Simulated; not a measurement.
**Phonons of Pt-Al-Al-Pt stack of (100) layers**

The plan: relax Pt-Al-Al-Pt stack of (100) layers, check its phonons, and, if the lattice is stable, compute its Eliashberg function and ρ(T).

Main program and level: unnamed code; DFT PBEsol, scalar-relativistic, plane waves, PAW; PAW set soft_1.

### 1. The starting structure

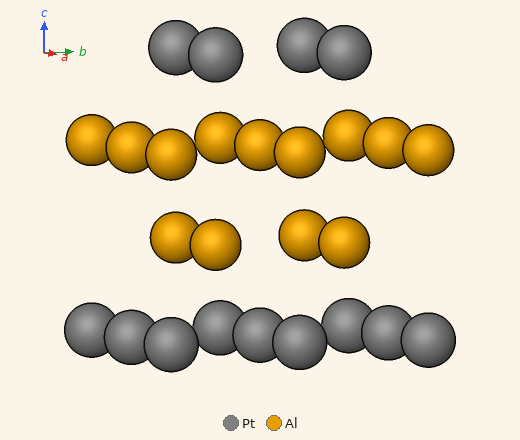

The cell as given, from the side, with the c axis up (platinum grey, aluminium orange). 2×2×1 cells are drawn. Some periodic images of atoms are drawn too.

The cell holds 4 atoms: 2 Pt and 2 Al. Cell: a = 2.864 Å, b = 2.864 Å, c = 17.075 Å, α = 90.0°, β = 90.0°, γ = 90.0°. Vacuum lies along c.

### 2. Rough relaxation

Large forces or a large pressure at the start call for a first relaxation with loose thresholds.

File input.yaml:

```yaml
crystal:
  lattice:
    - [2.86378, 0.0, 0.0]
    - [0.0, 2.86378, 0.0]
    - [0.0, 0.0, 17.075]
  atoms:
    - { symbol: Pt, position: [0.0, 0.0, 0.32210835] }
    - { symbol: Al, position: [0.5, 0.5, 0.44070278] }
    - { symbol: Al, position: [0.0, 0.0, 0.55929722] }
    - { symbol: Pt, position: [0.5, 0.5, 0.67789165] }
  periodic: [true, true, false]
kpoints:
  mp_grid: { grid: [8, 8, 1] }
hamiltonian:
  xc: pbesol
  pseudopotentials: { kind: paw, paw: { folder: soft_1 }, xc_functional: pbe }
scf:
  occupations: { method: gaussian, width: 0.1 }
output:
  forces: true
  stress: true
  eigenvalues: true
relax:
  adjacent_minimum: "off"
  f_tol: 0.05
  max_steps: 80
  cell: { stress_2d_tol: 0.02 }
```

Launch:

```bash
dft run input.yaml --threads 4 --pin off --max-ram 12288MiB --backend cpu --events-out ev --progress --plain --runs-dir out
```

Numbers of over 12 decimals in the logs are rounded to 6 here.

The program printed:

```text
Warning: crystal.periodic: the lattice vector that does not repeat stood 0.000° off the slab's normal, 17.075 Å along it as the deck builds it. The run solves the slab on a vector along the normal, 35.950 Å long, with every atom where it was (on the deck's vector they left 11.00 Å outside them, and the widest stretch free of ions among them is 2.03 Å). A fractional position that the run reports is one of the run's ce [...]
The last accepted step is kept in <dir> (removed where the run ends without a failure and the disk answers)
crystal.periodic: the lattice vector that does not repeat stood 0.000° off the slab's normal, 17.075 Å along it as the deck builds it. The run solves the slab on a vector along the normal, 35.950 Å long, with every atom where it was (on the deck's vector they left 11.00 Å outside them, and the widest stretch free of ions among them is 2.03 Å). A fractional position that the run reports is one of the run's cell, which [...]
Engine: dft, aarch64-unknown-linux-gnu
Pseudopotentials: kind: paw
Pseudopotential: Pt, paw, valence charge 18, recommended cutoff 420 eV (normal), soft_1/Pt.paw
Pseudopotential: Al, paw, valence charge 3, recommended cutoff 420 eV (normal), soft_1/Al.paw
Functional definition: PBEsol
  exchange = pbesol_x
  correlation = pbesol_c
Crystal: 4 atoms, lattice volume = 294.834 Å³
Basis set: ecut = 420 eV, 5773 PW (Γ), exchange–correlation on 40×40×486 points (8 copies of the dense FFT grid, shifted against one another)
Bands: 26, of which v1, the nominal top of the filled ones, is band 21 counted from 1 (20 counted from 0)
Symmetry: 16 space group operations
Space group: P4/nmm (ITA 129), of the structure as read, at distance tolerance 6.7e-5 Å
k-points: 15 of 64
Non-local potential: Pt, projectors of the file, l = 0: 3, l = 1: 2, l = 2: 2, l = 3: 1
Non-local potential: Al, projectors of the file, l = 0: 2, l = 1: 2, l = 2: 1
PAW form: soft (Blöchl's): semilocal exchange-correlation on the pseudo side does not see the compensation charge
PAW frozen core: Pt, regenerated for the run's functional, and the local potential with it (the file was generated under x = pbe(κ = 0.804, μ = 0.219515), c = pbe(β = 0.066725))
PAW frozen core: Al, regenerated for the run's functional, and the local potential with it (the file was generated under x = pbe(κ = 0.804, μ = 0.219515), c = pbe(β = 0.066725))
PAW one-centre angular grid: Pt, 590 points (default); XC on 64 Gauss nodes
PAW one-centre angular grid: Al, 110 points (default); XC on 64 Gauss nodes
Initial density: superposition of atomic densities (neutral atoms: chi_scale 0, normalization atom)
Initial wavefunctions: pseudopotential atomic-orbital guess
Functional: x = pbesol(κ = 0.804, μ = 0.123457), c = pbesol(β = 0.046)
SCF iter   1: F=—  HF=-25820.578234 eV  |F-HF|=—  |Δ(HF+E_count)|=         —  Δρ=3.66e-2  dr2=1.11e1  ethr=3.10e-3  ⟨swp⟩=13.0  Hψ=3090  notcnv=0
preconditioner: auto → LDOS  [metal: Δε(μ)=0.068 eV  Ē_g=5.510 eV  σ=0.100 eV  W_gap=0.35  n_scr=22 (ndim 8)  ℏωp=11.0 eV  f_vac=0.714  D(μ)=5.28/eV (n_scr^D=20)  β→1.0]
SCF iter   2: F=—  HF=-25819.975460 eV  |F-HF|=—  |Δ(HF+E_count)|=   6.03e-1  Δρ=2.48e-2  dr2=3.70e0  ethr=3.10e-3  ⟨swp⟩=4.3  Hψ=1255  notcnv=0  defer=6
SCF iter   3: F=—  HF=-25819.314398 eV  |F-HF|=—  |Δ(HF+E_count)|=   6.61e-1  Δρ=5.80e-3  dr2=4.99e-1  ethr=3.10e-3  ⟨swp⟩=3.5  Hψ=1075  notcnv=0  defer=8
SCF iter   4: F=—  HF=-25819.275756 eV  |F-HF|=—  |Δ(HF+E_count)|=   3.86e-2  Δρ=2.71e-3  dr2=3.58e-2  ethr=1.19e-3  ⟨swp⟩=2.9  Hψ=807  notcnv=0  defer=8
SCF iter   5: F=—  HF=-25819.269318 eV  |F-HF|=—  |Δ(HF+E_count)|=   6.44e-3  Δρ=6.86e-4  dr2=3.13e-3  ethr=8.52e-5  ⟨swp⟩=3.6  Hψ=863  notcnv=0  defer=8
SCF iter   6: F=—  HF=-25819.269494 eV  |F-HF|=—  |Δ(HF+E_count)|=   1.76e-4  Δρ=1.84e-4  dr2=1.98e-4  ethr=7.46e-6  ⟨swp⟩=3.4  Hψ=847  notcnv=0  defer=8
SCF iter   7: F=—  HF=-25819.269453 eV  |F-HF|=—  |Δ(HF+E_count)|=   4.13e-5  Δρ=6.26e-5  dr2=1.43e-5  ethr=4.72e-7  ⟨swp⟩=3.7  Hψ=821  notcnv=0  defer=8
SCF iter   8: F=—  HF=-25819.269476 eV  |F-HF|=—  |Δ(HF+E_count)|=   2.38e-5  Δρ=1.06e-5  dr2=5.32e-7  ethr=3.40e-8  ⟨swp⟩=2.6  Hψ=764  notcnv=0  defer=7
iter 9 did not close the SCF: its close was put off until two iterations running show no level that it waits for move by more than its bar (scf_convergence_deferred on its scf_iter line)
SCF iter   9: F=-25819.269476 eV  HF=-25819.269476 eV  |F-HF|=7.97e-9  |Δ(HF+E_count)|=   7.38e-8  Δρ=2.73e-6  dr2=2.80e-8  ethr=2.38e-10  ⟨swp⟩=16.1  Hψ=2759  notcnv=0
iter 10 did not close the SCF: its close was put off until two iterations running show no level that it waits for move by more than its bar (scf_convergence_deferred on its scf_iter line)
SCF iter  10: F=-25819.269476 eV  HF=-25819.269476 eV  |F-HF|=2.72e-9  |Δ(HF+E_count)|=   3.83e-9  Δρ=4.44e-7  dr2=5.18e-10  ethr=6.66e-11  ⟨swp⟩=4.1  Hψ=1716  notcnv=0
SCF iter  11: F=-25819.269476 eV  HF=-25819.269476 eV  |F-HF|=3.24e-10  |Δ(HF+E_count)|=   2.47e-9  Δρ=1.54e-7  dr2=9.51e-11  ethr=1.23e-12  ⟨swp⟩=3.2  Hψ=1403  notcnv=0
SCF 1 converged in 11 iterations: F = -25819.269476 eV  dr2 = 9.51e-11
  greatest PAW one-centre occupation: 1.000 electrons in one spin orbital (limit 2), on the Pt atom at site 3 (counted from 0), in its partial waves of l = 0
relax step   1: F+E_penalty+E_count = -25819.26947637 eV  Δ(F+E_penalty+E_count) = +0.000e0 eV  max|allowed force component| = 2.426e0 eV/Å  Δτ_max = 0.0000 Å  P = -15.968 N/m  Ω = 294.834 Å³  fix = [c, alpha, beta]  reactions: c +0.000 N/m  (11 SCF iters, dr2 threshold 1.00e-7 eV, accepted)
Crystal: 4 atoms, lattice volume = 285.590 Å³
Basis set: ecut = 420 eV, 5645 PW (Γ), exchange–correlation on 40×40×486 points (8 copies of the dense FFT grid, shifted against one another)
Initial density: handed on by an earlier stage of this run
Initial wavefunctions: those handed on with the density
iter 1 solved again at ethr=1.83e-3 eV; its pass at ethr=3.10e-3 eV (dr2=7.68e-1 eV) is discarded
SCF iter   1: F=—  HF=-25820.768615 eV  |F-HF|=—  |Δ(HF+E_count)|=         —  Δρ=1.18e-2  dr2=7.90e-1  ethr=1.83e-3  ⟨swp⟩=1.5  Hψ=3099  notcnv=0
preconditioner: auto → LDOS  [insulator: Δε(μ)=0.247 eV  Ē_g=6.394 eV  σ=0.100 eV  W_gap=0.92  n_scr=22 (ndim 8)  ℏωp=11.2 eV  f_vac=0.727  D(μ)=0.57/eV (n_scr^D=6)  ε∞_Penn≈4.1  β→1.0]
SCF iter   2: F=—  HF=-25820.975358 eV  |F-HF|=—  |Δ(HF+E_count)|=   2.07e-1  Δρ=1.49e-2  dr2=2.51e0  ethr=1.83e-3  ⟨swp⟩=3.9  Hψ=996  notcnv=0  defer=3  recentre
[...]
SCF iter   6: F=—  HF=-25820.840311 eV  |F-HF|=—  |Δ(HF+E_count)|=   6.95e-5  Δρ=3.42e-5  dr2=4.06e-6  ethr=1.21e-7  ⟨swp⟩=2.5  Hψ=673  notcnv=0  defer=10
iter 7 did not close the SCF: its close was put off until two iterations running show no level that it waits for move by more than its bar (scf_convergence_deferred on its scf_iter line)
SCF iter   7: F=-25820.840314 eV  HF=-25820.840314 eV  |F-HF|=1.82e-7  |Δ(HF+E_count)|=   2.83e-6  Δρ=7.93e-6  dr2=1.06e-7  ethr=9.52e-10  ⟨swp⟩=17.7  Hψ=2956  notcnv=0
iter 8 did not close the SCF: its close was put off until two iterations running show no level that it waits for move by more than its bar (scf_convergence_deferred on its scf_iter line)
SCF iter   8: F=-25820.840314 eV  HF=-25820.840314 eV  |F-HF|=8.34e-9  |Δ(HF+E_count)|=   1.87e-7  Δρ=1.30e-6  dr2=4.68e-9  ethr=2.52e-10  ⟨swp⟩=5.3  Hψ=1684  notcnv=0
SCF iter   9: F=-25820.840314 eV  HF=-25820.840314 eV  |F-HF|=1.90e-9  |Δ(HF+E_count)|=   8.75e-9  Δρ=2.19e-7  dr2=2.72e-10  ethr=1.11e-11  ⟨swp⟩=3.9  Hψ=1575  notcnv=0
SCF 3 converged in 9 iterations: F = -25820.840314 eV  dr2 = 2.72e-10
relax step   3: F+E_penalty+E_count = -25820.84031447 eV  Δ(F+E_penalty+E_count) = -2.009e-1 eV  max|allowed force component| = 9.012e-1 eV/Å  Δτ_max = 0.1945 Å  P = +3.876 N/m  Ω = 281.564 Å³  energy of the carried Pulay correction = +7.371e-4 eV  fix = [c, alpha, beta]  reactions: c +0.000 N/m  (9 SCF iters, dr2 threshold 4.00e-7 eV, accepted)
[...]
relax step   4: F+E_penalty+E_count = -25820.80947884 eV  Δ(F+E_penalty+E_count) = +3.084e-2 eV  max|allowed force component| = 8.439e-1 eV/Å  Δτ_max = 0.1926 Å  P = +0.069 N/m  Ω = 283.615 Å³  energy of the carried Pulay correction = +6.210e-4 eV  fix = [c, alpha, beta]  (9 SCF iters, dr2 threshold 4.00e-7 eV, rejected (line search))
[...]
relax step   5: F+E_penalty+E_count = -25820.90788872 eV  Δ(F+E_penalty+E_count) = -6.757e-2 eV  max|allowed force component| = 7.796e-2 eV/Å  Δτ_max = 0.0593 Å  P = -0.758 N/m  Ω = 283.229 Å³  energy of the carried Pulay correction = +6.428e-4 eV  fix = [c, alpha, beta]  reactions: c +0.000 N/m  (13 SCF iters, accepted)
[...]
relax step   6: F+E_penalty+E_count = -25820.90942857 eV  Δ(F+E_penalty+E_count) = -1.540e-3 eV  max|allowed force component| = 3.552e-2 eV/Å  Δτ_max = 0.0231 Å  P = -0.088 N/m  Ω = 282.793 Å³  energy of the carried Pulay correction = +6.674e-4 eV  fix = [c, alpha, beta]  reactions: c +0.000 N/m  (7 SCF iters, dr2 threshold 4.00e-7 eV, accepted)
[...]
relax step   7: F+E_penalty+E_count = -25820.90980857 eV  Δ(F+E_penalty+E_count) = -3.800e-4 eV  max|allowed force component| = 1.272e-3 eV/Å  Δτ_max = 0.0088 Å  P = -0.015 N/m  Ω = 282.196 Å³  energy of the carried Pulay correction = +7.013e-4 eV  fix = [c, alpha, beta]  reactions: c +0.000 N/m  (8 SCF iters, dr2 threshold 7.43e-9 eV, accepted)
Initial wavefunctions: pseudopotential atomic-orbital guess (no wavefunctions were taken with the density)
iter 1 solved again at ethr=1.82e-7 eV; its pass at ethr=3.10e-3 eV (dr2=7.63e-5 eV) is discarded
SCF iter   1: F=—  HF=-25820.909018 eV  |F-HF|=—  |Δ(HF+E_count)|=         —  Δρ=4.17e-5  dr2=8.50e-7  ethr=1.82e-7  ⟨swp⟩=6.2  Hψ=4918  notcnv=0
preconditioner: auto → LDOS  [metal: Δε(μ)=0.155 eV  Ē_g=6.944 eV  σ=0.100 eV  W_gap=0.49  n_scr=22 (ndim 8)  ℏωp=11.3 eV  f_vac=0.736  D(μ)=1.18/eV (n_scr^D=8)  β→1.0]
SCF iter   2: F=—  HF=-25820.909070 eV  |F-HF|=—  |Δ(HF+E_count)|=   5.14e-5  Δρ=9.94e-6  dr2=3.38e-7  ethr=2.02e-9  ⟨swp⟩=4.7  Hψ=1177  notcnv=0
SCF iter   3: F=—  HF=-25820.909069 eV  |F-HF|=—  |Δ(HF+E_count)|=   4.80e-8  Δρ=4.60e-6  dr2=1.02e-7  ethr=8.04e-10  ⟨swp⟩=2.5  Hψ=754  notcnv=0
SCF iter   4: F=—  HF=-25820.909069 eV  |F-HF|=—  |Δ(HF+E_count)|=   7.27e-9  Δρ=1.29e-6  dr2=5.11e-9  ethr=2.44e-10  ⟨swp⟩=3.7  Hψ=806  notcnv=0
SCF iter   5: F=—  HF=-25820.909069 eV  |F-HF|=—  |Δ(HF+E_count)|=  1.82e-10  Δρ=2.34e-7  dr2=5.81e-10  ethr=1.22e-11  ⟨swp⟩=3.7  Hψ=967  notcnv=0
SCF iter   6: F=—  HF=-25820.909069 eV  |F-HF|=—  |Δ(HF+E_count)|=  6.58e-10  Δρ=6.65e-8  dr2=1.63e-11  ethr=1.38e-12  ⟨swp⟩=3.5  Hψ=784  notcnv=0
SCF iter   7: F=-25820.909069 eV  HF=-25820.909069 eV  |F-HF|=6.55e-11  |Δ(HF+E_count)|=  8.00e-11  Δρ=1.63e-8  dr2=1.10e-12  ethr=1.00e-12  ⟨swp⟩=15.5  Hψ=3055  notcnv=0
SCF 8 converged in 7 iterations: F = -25820.909069 eV  dr2 = 1.10e-12
relax step   8: F+E_penalty+E_count = -25820.90906946 eV  Δ(F+E_penalty+E_count) = +7.391e-4 eV  max|allowed force component| = 1.381e-3 eV/Å  Δτ_max = 0.0000 Å  P = -0.013 N/m  Ω = 282.196 Å³  fix = [c, alpha, beta]  reactions: c +0.000 N/m  stress off target by 1.26e-2 N/m on what of the cell is left free  SCF on the basis re-selected at this cell (its energy is not comparable with the rows above)  (7 SCF iters)
basis re-selected at this cell: Δ(F+E_penalty+E_count) = +7.391e-4 eV, ΔP = +0.003 N/m vs the last step (what re-selecting the basis moved, of the pressure what is left beyond the Pulay correction that the steps carried, after the strain that the cell walked since its last selection, with what the two solves' SCF thresholds leave and, on support functions, any second-order correction that the steps lacked; it is no m [...]
SCF converged after 7 iterations
Free energy (F): -25820.909069 eV
Harris-Foulkes:  -25820.909069 eV  (|F-HF|=6.55e-11)
Internal energy: -25820.903156 eV  (E = F + TS)
E sigma→0 (E₀):  -25820.906113 eV
Entropy (-TS):   -0.005913 eV (-1.478 meV/atom)
Fermi energy:    -5.237281 eV
--- Per-component energies (eV) ---
  E_band       = -1335.645428
  E_kinetic    = 1246.525009
  E_local      = -128975.475956  (includes V_loc(G=0)·N_el)
  E_nonlocal   = 434.937592
  E_hartree    = 63605.677732
  E_xc         = -538.309372
  E_vxc        = -602.262503  (∫ρ·V_xc dr)
  E_paw        = -19607.047633  (= ΣΔE_a)
  E_vpaw       = -650.727232  (= ΣTr[D̂ρ^β])
  E_aug_tail   = 0.002230  (compensation charges beyond the density's cutoff)
  E_ewald      = 58012.174901
  E_core_change = 0.612341  (= ΣΔE_core)
  E_smearing   = -0.005913  (= −TS)
  E_closure    = -0.000000  (closes the sum)
  Σ components = -25820.909069   (vs F -25820.909069, Δ=0.00e0)
--- Forces (eV/Å), atoms counted from 1 ---
  atom   1  Pt    -0.00000000     0.00000000    -0.00115924
  atom   2  Al     0.00000000     0.00000000     0.00138085
  atom   3  Al     0.00000000     0.00000000    -0.00138085
  atom   4  Pt    -0.00000000     0.00000000     0.00115924
  max |Σ_I F_I| component: 2.17e-19 eV/Å
--- 2D stress c σ (N/m, compression-positive) ---
       -0.012590       0.000000       0.000000
        0.000000      -0.012590       0.000000
        0.000000       0.000000       0.000000
  P = ½ c Tr σ = -0.0126 N/m
--- Band table (eV; the first three rows and the last of 15) ---
  k-point 0: bands = [... 17 lower, -7.1376, -7.1376, -6.0042, -6.0038, -5.9960, -4.2458, -0.2431 (-0.2537°), -0.0423, ... 1 higher]
  k-point 1: bands = [... 17 lower, -7.1182, -7.1005, -6.2984, -6.2979, -5.3915, -3.6321, -0.7284 (-0.7284°), 0.0350, ... 1 higher]
  k-point 2: bands = [... 17 lower, -7.1105, -7.1005, -6.8401, -6.8370, -4.6377, -3.3523, -2.6267, -0.0173, ... 1 higher]
  k-point 14: bands = [... 17 lower, -5.2363, -4.6470, -4.6470, -3.8760, -3.8760, -3.1046, -3.1046, -0.7379, ... 1 higher]
  ° read free of the cell's end (the report's vacuum.weakly_bound_levels)
--- Relaxed structure (7 steps of the walk, 6 accepted, 1 SCFs on fresh bases) ---
  F+E_penalty+E_count = -25820.90906946 eV   max|allowed force component| = 1.381e-3 eV/Å   (the final SCF, on the basis selected at the relaxed cell)
  cell:  # Å, volume = 282.1958 Å³
    - [2.801727, 0, 0.0]
    - [0, 2.801727, 0.0]
    - [0.0, 0.0, 35.949999695]
  atoms:
    - { symbol: Pt, position: [0, 0, 0.163762] }
    - { symbol: Al, position: [0.500000, 0.500000, 0.206822] }
    - { symbol: Al, position: [0, 0, 0.268143] }
    - { symbol: Pt, position: [0.500000, 0.500000, 0.311204] }
```

The job ended after 23 s (4 threads of Arm Neoverse V1, shared host; peak memory 0.62 GiB).

Step by step:

| step | energy less that of the first step (eV) | largest force component (eV/Å) | volume (Å³) |
| --- | --- | --- | --- |
| 1 | 0.0000 | 2.4258 | 294.83 |
| 2 | -1.3699 | 1.3728 | 285.59 |
| 3 | -1.5708 | 0.9012 | 281.56 |
| 4 | -1.5400 | 0.8439 | 283.62 |
| 5 | -1.6384 | 0.0780 | 283.23 |
| 6 | -1.6400 | 0.0355 | 282.79 |
| 7 | -1.6403 | 0.0013 | 282.20 |
| 8* | -1.6396 | 0.0014 | 282.20 |

Relaxation steps marked * repeat the geometry before them on a plane-wave basis chosen anew for their cell, so energy and pressure can jump there. Relaxation step 4 was tried and not accepted.

The run keeps the 16 symmetry operations that it works with, so distortions that break them were not tested.

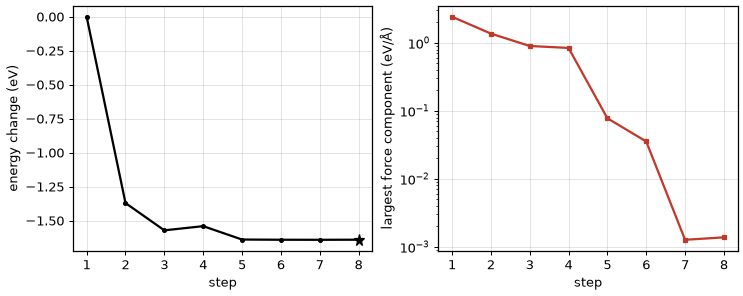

Energy and largest force along the relaxation. Stars mark steps on a basis chosen anew.

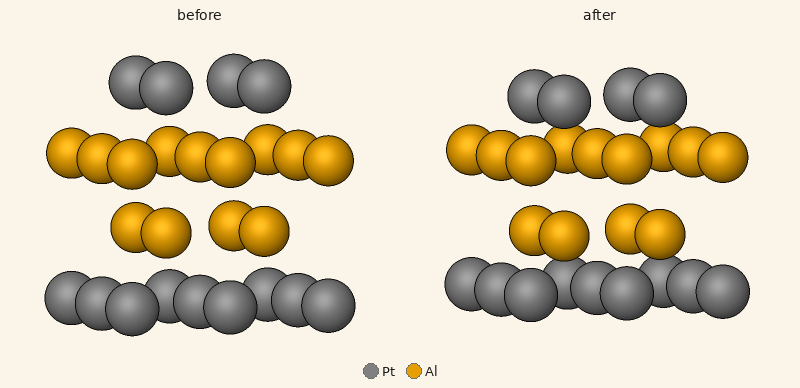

The structure before and after the relaxation, drawn at the same scale.

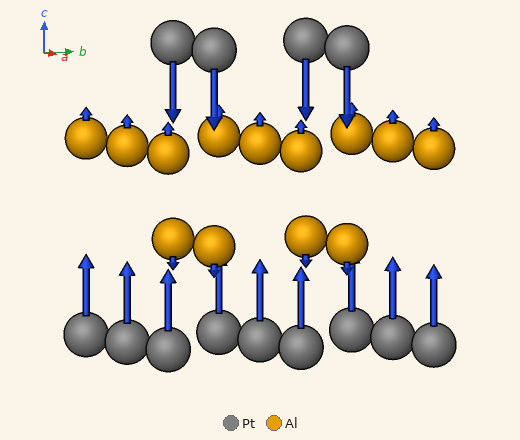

Displacements in the relaxation, exaggerated, measured against the changing cell; the longest in the cell stands for 0.39 Å. 2×2×1 cells are drawn. Some periodic images of atoms are drawn too.

| cell as run | before | after | change |
| --- | --- | --- | --- |
| a (Å) | 2.864 | 2.802 | -2.2 % |
| b (Å) | 2.864 | 2.802 | -2.2 % |

The atoms that moved most (Å, along periodic axes as changes of fractional coordinates times the final cell, across vacuum about the mean position):

| atom | dx | dy | dz | length |
| --- | --- | --- | --- | --- |
| Pt1 | 0.000 | 0.000 | 0.387 | 0.387 |
| Pt4 | 0.000 | 0.000 | -0.387 | 0.387 |
| Al2 | 0.000 | 0.000 | -0.090 | 0.090 |
| Al3 | 0.000 | 0.000 | 0.090 | 0.090 |

The relaxed structure:

```xyz
4
Lattice="2.8017 0.0000 0.0000 0.0000 2.8017 0.0000 0.0000 0.0000 35.9500" Properties=species:S:1:pos:R:3
Pt    0.0000    0.0000    5.8872
Al    1.4009    1.4009    7.4353
Al    0.0000    0.0000    9.6397
Pt    1.4009    1.4009   11.1878
```

Numbers from this step:

```yaml
metallic_on_mesh: yes
gap_on_the_k_mesh: 0 eV
```

The relaxation ends with a largest force component of 0.0014 eV/Å.

### 3. Relaxing cell and atoms

The structure is brought to rest under this functional.

input.yaml, the sections that differ from step 2:

```yaml
crystal:
  lattice:
    - [2.8017269108, 0.0, 0.0]
    - [0.0, 2.8017269108, 0.0]
    - [0.0, 0.0, 35.949999695]
  atoms:
    - { symbol: Pt, position: [0.0, 0.0, 0.1637616563] }
    - { symbol: Al, position: [0.5, 0.5, 0.2068222144] }
    - { symbol: Al, position: [0.0, 0.0, 0.2681430191] }
    - { symbol: Pt, position: [0.5, 0.5, 0.3112035772] }
  periodic: [true, true, false]
kpoints:
  mp_grid: { grid: [10, 10, 1] }
relax:
  adjacent_minimum: "off"
  f_tol: 0.005
  max_steps: 80
  cell: { stress_2d_tol: 0.02 }
# hamiltonian, scf, output: as in step 2
```

The program printed:

```text
[the first part of the log is left out]
  E_ewald      = 57812.707510
  E_core_change = 0.612341  (= ΣΔE_core)
  E_smearing   = -0.006871  (= −TS)
  E_closure    = 0.000000  (closes the sum)
  Σ components = -25820.882314   (vs F -25820.882314, Δ=0.00e0)
--- Forces (eV/Å), atoms counted from 1 ---
  atom   1  Pt     0.00000000     0.00000000    -0.00011869
  atom   2  Al    -0.00000000     0.00000000     0.00019643
  atom   3  Al    -0.00000000     0.00000000    -0.00019643
  atom   4  Pt     0.00000000     0.00000000     0.00011869
[...]
P = ½ c Tr σ = 0.0010 N/m
--- Band table (eV; the first three rows and the last of 21) ---
[...]
° read free of the cell's end (the report's vacuum.weakly_bound_levels)
--- Relaxed structure (4 steps of the walk, 4 accepted, 1 SCFs on fresh bases) ---
[...]
cell:  # Å, volume = 283.3441 Å³
    - [2.807422, 0, 0.0]
    - [0, 2.807422, 0.0]
    - [0.0, 0.0, 35.949999695]
  atoms:
    - { symbol: Pt, position: [0, 0, 0.163909] }
    - { symbol: Al, position: [0.5, 0.5, 0.206638] }
    - { symbol: Al, position: [0, 0, 0.268327] }
    - { symbol: Pt, position: [0.5, 0.5, 0.311057] }
```

Run time: 18 s. Hardware: 4 threads; peak memory 0.64 GiB; 66 s of CPU time.

Relaxation path:

| step | energy less that of the first step (eV) | largest force component (eV/Å) | volume (Å³) |
| --- | --- | --- | --- |
| 1 | 0.0000 | 0.0756 | 282.20 |
| 2 | -0.0005 | 0.0289 | 282.89 |
| 3 | -0.0007 | 0.0168 | 283.36 |
| 4 | -0.0008 | 0.0002 | 283.34 |
| 5 | -0.0008 | 0.0002 | 283.34 |

The log counts 1 steps on a newly chosen plane-wave basis, not all of them marked here; energy and pressure can jump at such steps.

| cell as run | before | after | change |
| --- | --- | --- | --- |
| a (Å) | 2.802 | 2.807 | +0.2 % |
| b (Å) | 2.802 | 2.807 | +0.2 % |

Final coordinates:

```xyz
4
Lattice="2.8074 0.0000 0.0000 0.0000 2.8074 0.0000 0.0000 0.0000 35.9500" Properties=species:S:1:pos:R:3
Pt    0.0000    0.0000    5.8925
Al    1.4037    1.4037    7.4286
Al    0.0000    0.0000    9.6464
Pt    1.4037    1.4037   11.1825
```

The relaxation ends with a largest force component of 2.0e-4 eV/Å.

(Part 1 of 3 ends here.)

[Logs are printed without paths, hosts, clocks, repeated set-up lines and the standing remarks that a program may print on its own settings, such as how far it seeks lower states.]

[Hosts, paths, dates, database ids (printed as entryN), source tags and the programs' standing remarks are cut or masked in the printed files.]
